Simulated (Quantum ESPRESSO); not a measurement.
# Bands by layer and vacuum level of an H-terminated C(111) film of 8 planes, part 3 of 3

Aim: the bands that angle-resolved photoemission would see on an H-terminated C(111) film of 8 planes, and the vacuum level.

Quantum ESPRESSO 7.5; DFT, PBEsol, plane waves, ultrasoft GBRV pseudopotentials, scalar-relativistic.

So far, gap on the k-mesh (eV): step 2 (relaxation) 2.86; step 3 (self-consistent run) 2.86.

**5. Bands by layer**

The bands are solved at chosen points on the fixed potential, and their plane-wave coefficients give each state's share by layer.

Contents of bands.in:

```
&control
  calculation = 'bands'
  prefix = 'pes'
  outdir = './tmp'
  pseudo_dir = './pp'
  verbosity = 'high'
/
&system
  ibrav = 0
  nat = 10
  ntyp = 2
  ecutwfc = 40.0
  ecutrho = 200.0
  occupations = 'smearing'
  nbnd = 27
  smearing = 'fd'
  degauss = 0.00147
/
&electrons
  conv_thr = 6e-08
  mixing_beta = 0.3
  electron_maxstep = 120
  mixing_mode = 'local-TF'
  diago_full_acc = .true.
/
ATOMIC_SPECIES
H 1.0080 h_pbesol_v1.4.uspp.F.UPF
C 12.0110 c_pbesol_v1.2.uspp.F.UPF
CELL_PARAMETERS angstrom
 2.522250140 0.000000000 0.000000000
 1.261125070 2.184331680 0.000000000
 0.000000000 0.000000000 22.913078700
ATOMIC_POSITIONS crystal
H 0.000000000 0.000000000 0.693526170
C 0.000000000 0.000000000 0.644756310
C 0.666666670 0.666666670 0.623629210
C 0.666666670 0.666666670 0.556174480
C 0.333333330 0.333333330 0.533704690
C 0.333333330 0.333333330 0.466295310
C 0.000000000 0.000000000 0.443825520
C 0.000000000 0.000000000 0.376370790
C 0.666666670 0.666666670 0.355243690
H 0.666666670 0.666666670 0.306473830
K_POINTS crystal
48
 -0.33333333 0.33333333 0.00000000 1
 -0.36666667 0.31666667 0.00000000 1
 -0.40000000 0.30000000 0.00000000 1
 -0.43333333 0.28333333 0.00000000 1
 -0.46666667 0.26666667 0.00000000 1
 0.50000000 0.25000000 0.00000000 1
 ! [... 40 more points ...]
 -0.36666667 0.26666667 0.00000000 1
 -0.35000000 0.30000000 0.00000000 1
```

Launch:

```
$ OMP_NUM_THREADS=1 mpirun -n 4 pw.x -nk 4 -in bands.in > bands.out
```

What it wrote:

```text
[banner, memory and clock lines left out]
Program PWSCF v.7.5 starts

          URL

     Atomic positions and unit cell read from directory:
     ./tmp/pes.save/

     Message from routine setup:
     using ibrav=0 with symmetry is DISCOURAGED, use correct ibrav instead

     G-vector sticks info

     bravais-lattice index     =            0
     lattice parameter (alat)  =       4.7664  a.u.
     unit-cell volume          =     851.8964 (a.u.)^3
     number of atoms/cell      =           10
     number of atomic types    =            2
     number of electrons       =        34.00
     number of Kohn-Sham states=           27
     kinetic-energy cutoff     =      40.0000  Ry
     charge density cutoff     =     200.0000  Ry
     Exchange-correlation= SLA  PW   PSX  PSC
                           (   1   4  10   8   0   0   0)

     celldm(1)=   4.766362  celldm(2)=   0.000000  celldm(3)=   0.000000
     celldm(4)=   0.000000  celldm(5)=   0.000000  celldm(6)=   0.000000

     crystal axes: (cart. coord. in units of alat)
               a(1) = (   1.000000   0.000000   0.000000 )
               a(2) = (   0.500000   0.866025   0.000000 )
               a(3) = (   0.000000   0.000000   9.084380 )

     reciprocal axes: (cart. coord. in units 2 pi/alat)
               b(1) = (  1.000000 -0.577351  0.000000 )
               b(2) = (  0.000000  1.154701  0.000000 )
               b(3) = (  0.000000  0.000000  0.110079 )

     PseudoPot. # 1 for H  read from file:
     ./pp/h_pbesol_v1.4.uspp.F.UPF
     Pseudo is Ultrasoft, Zval =  1.0
     Generated by new atomic code, or converted to UPF format
     Using radial grid of  615 points,  2 beta functions with:
                l(1) =   0
                l(2) =   0
     Q(r) pseudized with  8 coefficients,  rinner =    0.700

     PseudoPot. # 2 for C  read from file:
     ./pp/c_pbesol_v1.2.uspp.F.UPF
     Pseudo is Ultrasoft + core correction, Zval =  4.0
     Generated by new atomic code, or converted to UPF format
     Using radial grid of  721 points,  4 beta functions with:
                l(1) =   0
                l(2) =   0
                l(3) =   1
                l(4) =   1
     Q(r) pseudized with  8 coefficients,  rinner =    1.100   1.100   1.100

     atomic species   valence    mass     pseudopotential
     H                 1.00     1.00800     H ( 1.00)
     C                 4.00    12.01100     C ( 1.00)

     12 Sym. Ops., with inversion, found ( 6 have fractional translation)

                                    s                        frac. trans.

      isym =  1     identity

 cryst.   s( 1) = (     1          0          0      )
                  (     0          1          0      )
                  (     0          0          1      )

 cart.    s( 1) = (  1.0000000  0.0000000  0.0000000 )
                  (  0.0000000  1.0000000  0.0000000 )
                  (  0.0000000  0.0000000  1.0000000 )

      isym =  2     180 deg rotation - cart. axis [1,0,0]

 cryst.   s( 2) = (     1          0          0      )    f =(  0.3333333 )
                  (     1         -1          0      )       (  0.3333333 )
                  (     0          0         -1      )       (  0.0000000 )

 cart.    s( 2) = (  1.0000000  0.0000000  0.0000000 )    f =(  0.5000000 )
                  (  0.0000000 -1.0000000  0.0000000 )       (  0.2886750 )
                  (  0.0000000  0.0000000 -1.0000000 )       (  0.0000000 )

      isym =  3     120 deg rotation - cryst. axis [0,0,1]

 cryst.   s( 3) = (    -1          1          0      )
                  (    -1          0          0      )
                  (     0          0          1      )

 cart.    s( 3) = ( -0.5000000 -0.8660258  0.0000000 )
                  (  0.8660250 -0.5000000  0.0000000 )
                  (  0.0000000  0.0000000  1.0000000 )

      isym =  4     120 deg rotation - cryst. axis [0,0,-1]

 cryst.   s( 4) = (     0         -1          0      )
                  (     1         -1          0      )
                  (     0          0          1      )

 cart.    s( 4) = ( -0.5000000  0.8660258  0.0000000 )
                  ( -0.8660250 -0.5000000  0.0000000 )
                  (  0.0000000  0.0000000  1.0000000 )

      isym =  5     180 deg rotation - cryst. axis [0,1,0]

 cryst.   s( 5) = (     0         -1          0      )    f =(  0.3333333 )
                  (    -1          0          0      )       (  0.3333333 )
                  (     0          0         -1      )       (  0.0000000 )

 cart.    s( 5) = ( -0.5000000 -0.8660258  0.0000000 )    f =(  0.5000000 )
                  ( -0.8660250  0.5000000  0.0000000 )       (  0.2886750 )
                  (  0.0000000  0.0000000 -1.0000000 )       (  0.0000000 )

      isym =  6     180 deg rotation - cryst. axis [1,1,0]

 cryst.   s( 6) = (    -1          1          0      )    f =(  0.3333333 )
                  (     0          1          0      )       (  0.3333333 )
                  (     0          0         -1      )       (  0.0000000 )

 cart.    s( 6) = ( -0.5000000  0.8660258  0.0000000 )    f =(  0.5000000 )
                  (  0.8660250  0.5000000  0.0000000 )       (  0.2886750 )
                  (  0.0000000  0.0000000 -1.0000000 )       (  0.0000000 )

      isym =  7     inversion

 cryst.   s( 7) = (    -1          0          0      )    f =(  0.3333333 )
                  (     0         -1          0      )       (  0.3333333 )
                  (     0          0         -1      )       (  0.0000000 )

 cart.    s( 7) = ( -1.0000000  0.0000000  0.0000000 )    f =(  0.5000000 )
                  (  0.0000000 -1.0000000  0.0000000 )       (  0.2886750 )
                  (  0.0000000  0.0000000 -1.0000000 )       (  0.0000000 )

      isym =  8     inv. 180 deg rotation - cart. axis [1,0,0]

 cryst.   s( 8) = (    -1          0          0      )
                  (    -1          1          0      )
                  (     0          0          1      )

 cart.    s( 8) = ( -1.0000000  0.0000000  0.0000000 )
                  (  0.0000000  1.0000000  0.0000000 )
                  (  0.0000000  0.0000000  1.0000000 )

      isym =  9     inv. 120 deg rotation - cryst. axis [0,0,1]

 cryst.   s( 9) = (     1         -1          0      )    f =(  0.3333333 )
                  (     1          0          0      )       (  0.3333333 )
                  (     0          0         -1      )       (  0.0000000 )

 cart.    s( 9) = (  0.5000000  0.8660258  0.0000000 )    f =(  0.5000000 )
                  ( -0.8660250  0.5000000  0.0000000 )       (  0.2886750 )
                  (  0.0000000  0.0000000 -1.0000000 )       (  0.0000000 )

      isym = 10     inv. 120 deg rotation - cryst. axis [0,0,-1]

[...]
Dynamical RAM for           local pot:       0.00 MB

     Dynamical RAM for          nlocal pot:       3.78 MB

     Dynamical RAM for                qrad:       0.65 MB

     Dynamical RAM for          rho,v,vnew:       4.51 MB

     Dynamical RAM for           G-vectors:       2.56 MB

     Dynamical RAM for          h,s,v(r/c):       0.13 MB

     Dynamical RAM for          <psi|beta>:       0.03 MB

     Dynamical RAM for                 psi:       3.00 MB

     Dynamical RAM for                hpsi:       3.00 MB

     Dynamical RAM for                spsi:       3.00 MB

     Dynamical RAM for      wfcinit/wfcrot:       3.02 MB

     Dynamical RAM for           addusdens:       8.41 MB

     The potential is recalculated from file :
     ./tmp/pes.save/charge-density

     negative rho (up, down):  1.534E-04 0.000E+00
     Starting wfcs are   34 randomized atomic wfcs

     Band Structure Calculation
     Davidson diagonalization with overlap

     Computing kpt #:     1  of    12 on this pool

     Computing kpt #:     2  of    12 on this pool

     Computing kpt #:     3  of    12 on this pool

     Computing kpt #:     4  of    12 on this pool

     Computing kpt #:     5  of    12 on this pool

     Computing kpt #:     6  of    12 on this pool

     Computing kpt #:     7  of    12 on this pool

     Computing kpt #:     8  of    12 on this pool

     Computing kpt #:     9  of    12 on this pool

     Computing kpt #:    10  of    12 on this pool

     Computing kpt #:    11  of    12 on this pool

     Computing kpt #:    12  of    12 on this pool

     ethr =  1.76E-10,  avg # of iterations = 46.4

     End of band structure calculation

          k =-0.3333 0.5774 0.0000 (  3633 PWs)   bands (ev):

   -11.0624 -11.0269 -11.0269  -9.7448  -9.7448  -8.5312  -8.1434  -8.1434
    -6.3679  -5.8688  -5.8688  -5.4274  -2.8643  -2.8643  -2.3940  -2.0773
    -2.0773   9.2192   9.9491   9.9491  10.1449  11.9427  11.9427  13.2290
    13.4090  13.4090  15.3668

          k =-0.3667 0.5774 0.0000 (  3649 PWs)   bands (ev):

   -11.5167 -11.0717 -10.7709  -9.7888  -9.6383  -8.4716  -8.3797  -7.8881
    -6.2668  -6.1552  -5.5883  -5.2591  -3.2230  -2.6011  -2.3409  -2.2923
    -1.8327   9.2265   9.6577  10.1197  10.3242  11.6292  12.1563  13.0909
    13.2898  13.6047  14.9672

          k =-0.4000 0.5774 0.0000 (  3657 PWs)   bands (ev):

   -12.0821 -11.4079 -10.6185  -9.6766  -9.5571  -8.4289  -8.4150  -7.6186
    -6.2699  -6.0251  -5.2484  -4.9624  -3.6500  -2.5396  -2.3228  -2.2744
    -1.5378   9.2850   9.3562  10.2066  10.6174  11.3247  12.1116  12.8833
    13.2738  13.7021  14.5097

          k =-0.4333 0.5774 0.0000 (  3655 PWs)   bands (ev):

   -12.6735 -11.9006 -10.7594  -9.5533  -9.3878  -8.4525  -8.1841  -7.2779
    -6.1330  -5.7145  -4.8652  -4.6226  -4.0671  -2.7869  -2.2338  -2.0534
    -1.2173   9.1125   9.4128  10.0178  10.9686  11.2994  11.6120  12.8648
    13.0744  13.6472  13.8119

          k =-0.4667 0.5774 0.0000 (  3655 PWs)   bands (ev):

   -13.2631 -12.4416 -11.1414  -9.6629  -9.0634  -8.3135  -7.8038  -6.8592
    -5.8353  -5.4143  -4.4570  -4.3923  -4.2783  -3.0091  -2.2249  -1.7903
    -0.8840   8.9325   9.5590   9.6761  11.0072  11.3732  11.4957  12.3049
    12.7464  13.4278  13.5000

          k = 0.5000 0.0000 0.0000 (  3645 PWs)   bands (ev):

   -13.8367 -12.9872 -11.6112  -9.9966  -8.6727  -7.9610  -7.3499  -6.3844
[...]
11.9811  12.8590  13.5009

          k = 0.4667-0.0000 0.0000 (  3633 PWs)   bands (ev):

[...]
12.1801  12.2945  12.9785

          k = 0.4333 0.0000 0.0000 (  3639 PWs)   bands (ev):

[...]
12.2137  12.3027  12.6463

          k = 0.4000-0.0000 0.0000 (  3633 PWs)   bands (ev):

[...]
11.6897  12.4008  12.5369

          k = 0.3667-0.0000 0.0000 (  3633 PWs)   bands (ev):

[...]
11.1641  12.2864  12.3836

          k = 0.3333 0.0000 0.0000 (  3639 PWs)   bands (ev):

[...]
11.0149  12.0353  12.1700

          k = 0.3000-0.0000 0.0000 (  3627 PWs)   bands (ev):

[...]
10.8828  11.6661  11.7951

          k = 0.2667-0.0000 0.0000 (  3623 PWs)   bands (ev):

[...]
10.7307  11.3172  11.4092

          k = 0.2333 0.0000 0.0000 (  3609 PWs)   bands (ev):

[...]
10.5756  11.0288  11.0369

          k = 0.2000-0.0000 0.0000 (  3625 PWs)   bands (ev):

[...]
10.4050  10.6986  10.8167

          k = 0.1667-0.0000 0.0000 (  3625 PWs)   bands (ev):

[...]
10.2188  10.4279  10.6226

          k = 0.1333 0.0000 0.0000 (  3651 PWs)   bands (ev):

[...]
k = 0.1000-0.0000 0.0000 (  3651 PWs)   bands (ev):

[...]
k = 0.0667-0.0000 0.0000 (  3641 PWs)   bands (ev):

[...]
k = 0.0333 0.0000 0.0000 (  3649 PWs)   bands (ev):

[...]
k = 0.0000 0.0000 0.0000 (  3651 PWs)   bands (ev):

[...]
k = 0.0278-0.0160 0.0000 (  3657 PWs)   bands (ev):

[...]
k = 0.0556-0.0321 0.0000 (  3643 PWs)   bands (ev):

[...]
k = 0.0833-0.0481 0.0000 (  3653 PWs)   bands (ev):

[...]
k = 0.1111-0.0642 0.0000 (  3639 PWs)   bands (ev):

[...]
k = 0.1389-0.0802 0.0000 (  3627 PWs)   bands (ev):

[...]
k = 0.1667-0.0962 0.0000 (  3622 PWs)   bands (ev):

[...]
k = 0.1944-0.1123 0.0000 (  3608 PWs)   bands (ev):

[...]
k = 0.3056-0.1764 0.0000 (  3624 PWs)   bands (ev):

[...]
k = 0.3333-0.1925 0.0000 (  3644 PWs)   bands (ev):

[...]
k = 0.3611-0.2085 0.0000 (  3640 PWs)   bands (ev):

[...]
k = 0.3889-0.2245 0.0000 (  3640 PWs)   bands (ev):

[...]
k = 0.4167-0.2406 0.0000 (  3644 PWs)   bands (ev):

[...]
k = 0.4444-0.2566 0.0000 (  3670 PWs)   bands (ev):

[...]
k = 0.4722-0.2726 0.0000 (  3666 PWs)   bands (ev):

[...]
k = 0.5000-0.2887 0.0000 (  3664 PWs)   bands (ev):

[...]
k =-0.4833 0.3175 0.0000 (  3670 PWs)   bands (ev):

[...]
k =-0.4667 0.3464 0.0000 (  3662 PWs)   bands (ev):

[...]
11.2983  11.8381  12.2451

          k =-0.4500 0.3753 0.0000 (  3654 PWs)   bands (ev):

[...]
11.6077  11.9975  12.3514

          k =-0.4333 0.4041 0.0000 (  3650 PWs)   bands (ev):

[...]
11.5764  12.2199  12.4974

          k =-0.4167 0.4330 0.0000 (  3646 PWs)   bands (ev):

[...]
12.1483  12.4887  12.6688

          k =-0.4000 0.4619 0.0000 (  3664 PWs)   bands (ev):

[...]
12.4653  12.8612  12.9453

          k =-0.3833 0.4907 0.0000 (  3663 PWs)   bands (ev):

[...]
-6.0176  -5.6753  -5.3230  -3.9739  -3.5123  -3.1497  -2.5712  -1.6155
    -1.4601   8.8734   9.7259  10.2514  10.5931  11.6826  12.0717  12.3667
    12.9928  13.2809  13.5451

          k =-0.3667 0.5196 0.0000 (  3675 PWs)   bands (ev):

   -11.6252 -11.4234 -10.8472  -9.8511  -9.5431  -8.7111  -8.1091  -7.8474
    -6.1487  -5.8380  -5.8309  -4.5686  -3.3381  -2.9576  -2.4748  -1.8011
    -1.7406   9.0610   9.7832   9.9838  10.5736  11.8093  11.8756  12.7336
    13.3038  13.7672  14.2515

          k =-0.3500 0.5485 0.0000 (  3639 PWs)   bands (ev):

   -11.3431 -11.1931 -10.8015  -9.7283  -9.7264  -8.4926  -8.3307  -7.9339
    -6.2461  -6.0545  -5.8190  -5.1299  -3.1135  -2.8009  -2.3647  -2.1165
    -1.8928   9.1903   9.8687   9.8836  10.3745  11.7783  12.0110  13.0586
    13.4642  13.4905  14.9230

     XML data file, pseudopotentials, collected wavefunctions

                                        0.00s GPU  (     734 calls)
```

Elapsed: 17 s, on 4 MPI ranks of Arm Neoverse V2, shared host.

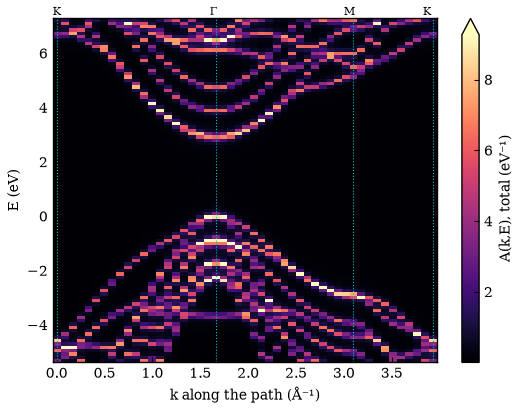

A(k,E), total over k along the path and E. Zero: valence-band maximum.

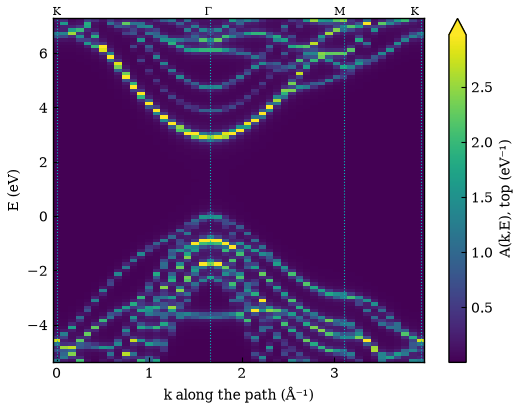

A(k,E), top over k along the path and E. Zero: valence-band maximum.

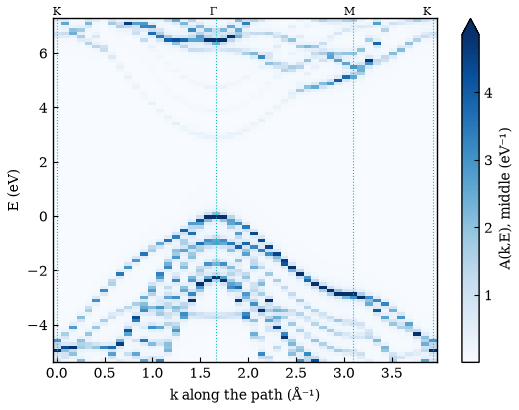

A(k,E), middle over k along the path and E. Zero: valence-band maximum.

Peaks of A(k,E) at the labelled points: for each region the eleven nearest the zero at most, each over 6 % of that point's highest, and the highest may be left out; weight and spread sum the levels within three half widths or 0.3 eV, so near peaks share levels. Peaks of the spectral function, the first 40 of 69 rows:

| point | weight on | E (eV) | A (1/eV) | weight near the peak | rms spread of levels (eV) |
| --- | --- | --- | --- | --- | --- |
| K | total | -4.94 | 6.777 | 1 | 0 |
| K | total | -4.62 | 12.94 | 2 | 0 |
| K | total | 6.68 | 6.424 | 1 | 0 |
| K | top | -4.94 | 0.652 | 0.079 | 0 |
| K | top | -4.62 | 4.253 | 0.663 | 0 |
| K | top | 6.68 | 2.331 | 0.364 | 0 |
| K | middle | -4.94 | 5.472 | 0.843 | 0 |
| K | middle | -4.62 | 4.432 | 0.674 | 0 |
| K | middle | 6.68 | 1.763 | 0.272 | 0 |
| Γ | total | -3.68 | 6.297 | 1 | 0 |
| Γ | total | -2.26 | 12.86 | 2 | 0 |
| Γ | total | -1.7 | 12.54 | 2 | 0 |
| Γ | total | -1.04 | 7.385 | 3 | 0.085 |
| Γ | total | -0.86 | 13.28 | 3 | 0.085 |
| Γ | total | 0 | 12.81 | 2 | 0 |
| Γ | total | 2.86 | 7.602 | 2 | 0.051 |
| Γ | total | 2.96 | 7.689 | 2 | 0.051 |
| Γ | total | 3.88 | 6.302 | 1 | 0 |
| Γ | total | 4.74 | 6.405 | 1 | 0 |
| Γ | total | 6.12 | 6.721 | 1 | 0 |
| Γ | top | -3.68 | 2.116 | 0.337 | 0 |
| Γ | top | -2.26 | 1.777 | 0.272 | 0 |
| Γ | top | -1.7 | 4.282 | 0.687 | 0 |
| Γ | top | -1.04 | 2.117 | 0.999 | 0.081 |
| Γ | top | -0.86 | 4.743 | 0.999 | 0.081 |
| Γ | top | 0 | 2.126 | 0.33 | 0 |
| Γ | top | 2.86 | 3.236 | 0.794 | 0.05 |
| Γ | top | 2.96 | 2.827 | 0.794 | 0.05 |
| Γ | top | 3.88 | 0.925 | 0.145 | 0 |
| Γ | top | 4.74 | 1.413 | 0.22 | 0 |
| Γ | top | 6.12 | 2.035 | 0.31 | 0 |
| Γ | middle | -3.68 | 2.063 | 0.327 | 0 |
| Γ | middle | -2.26 | 9.303 | 1.456 | 0 |
| Γ | middle | -1.7 | 3.972 | 0.626 | 0 |
| Γ | middle | -1.04 | 3.148 | 1.002 | 0.09 |
| Γ | middle | -0.86 | 3.791 | 1.002 | 0.09 |
| Γ | middle | 0 | 8.556 | 1.34 | 0 |
| Γ | middle | 6.12 | 0.572 | 0.055 | 0 |
| Γ | middle | 6.44 | 8.498 | 1.326 | 0 |
| Γ | middle | 6.8 | 2.396 | 0.349 | 0 |

States with weight above 0.08 nearest the zero at K of the zone, within the window kept, -5.6 to 7.3 eV (levels that the program groups as degenerate share a row):

| E (eV) | weight, total | weight, top | weight, middle |
| --- | --- | --- | --- |
| -5.41 | 2.00 | 0.74 | 0.52 |
| -4.94 | 1.00 | 0.08 | 0.84 |
| -4.62 | 2.00 | 0.66 | 0.67 |
| 6.67 | 1.00 | 0.36 | 0.27 |

States with weight above 0.08 nearest the zero at Γ of the zone, within the window kept, -5.6 to 7.3 eV (levels that the program groups as degenerate share a row):

| E (eV) | weight, total | weight, top | weight, middle |
| --- | --- | --- | --- |
| -3.67 | 1.00 | 0.34 | 0.33 |
| -2.26 | 2.00 | 0.27 | 1.46 |
| -1.71 | 2.00 | 0.69 | 0.63 |
| -1.04 | 1.00 | 0.28 | 0.45 |
| -0.86 | 2.00 | 0.72 | 0.56 |
| 0.00 | 2.00 | 0.33 | 1.34 |
| 2.86 | 1.00 | 0.44 | 0.05 |
| 2.96 | 1.00 | 0.35 | 0.04 |
| 3.89 | 1.00 | 0.14 | 0.03 |
| 4.74 | 1.00 | 0.22 | 0.05 |

States with weight above 0.08 nearest the zero at M of the zone, within the window kept, -5.6 to 7.3 eV (levels that the program groups as degenerate share a row):

| E (eV) | weight, total | weight, top | weight, middle |
| --- | --- | --- | --- |
| -5.01 | 1.00 | 0.35 | 0.29 |
| -4.42 | 1.00 | 0.39 | 0.23 |
| -3.92 | 1.00 | 0.36 | 0.28 |
| -2.96 | 1.00 | 0.24 | 0.52 |
| -2.88 | 1.00 | 0.15 | 0.69 |
| 5.17 | 1.00 | 0.14 | 0.72 |
| 5.50 | 1.00 | 0.27 | 0.45 |
| 5.99 | 1.00 | 0.35 | 0.30 |
| 6.92 | 1.00 | 0.43 | 0.14 |
| 7.22 | 1.00 | 0.37 | 0.26 |

**6. Summary of results**

* ionisation potential: 3.70 eV
* electron affinity (Kohn–Sham): 0.84 eV
* states held at the top: 2.86 eV at Γ (44 % on each face)

**Reading.** The valence top of an H-terminated C(111) film of 8 planes lies 3.70 eV below the vacuum and the lowest empty level 0.84 eV. The gap on the path is direct at Γ. 1 level of weight over 0.3 between −3.0 and 3.0 eV at the labelled points keeps to the outer layers (over 36 % in the top region, under 6 % in the middle), as surface states do; it lies at 2.86 eV (Γ), an empty state that only inverse or two-photon photoemission would see. The slab's own atoms span 6.6 Å, so bulk bands appear as a few quantum-well levels, and states of the two faces can mix. The affinity uses the Kohn–Sham gap, which is too small, so the true affinity is lower and the true ionisation potential usually higher.

[Logs are printed without paths, hosts, clocks, repeated set-up lines and the standing remarks that a program may print on its own settings, such as how far it seeks lower states.]

[Hosts, paths, dates, database ids (printed as entryN), source tags and the programs' standing remarks are cut or masked in the printed files.]

[Maps of the electrostatic potential energy from the unnamed code leave out the sawtooth potential of an applied field or a dipole correction, so their vacuum need not be flat; work functions include it.]
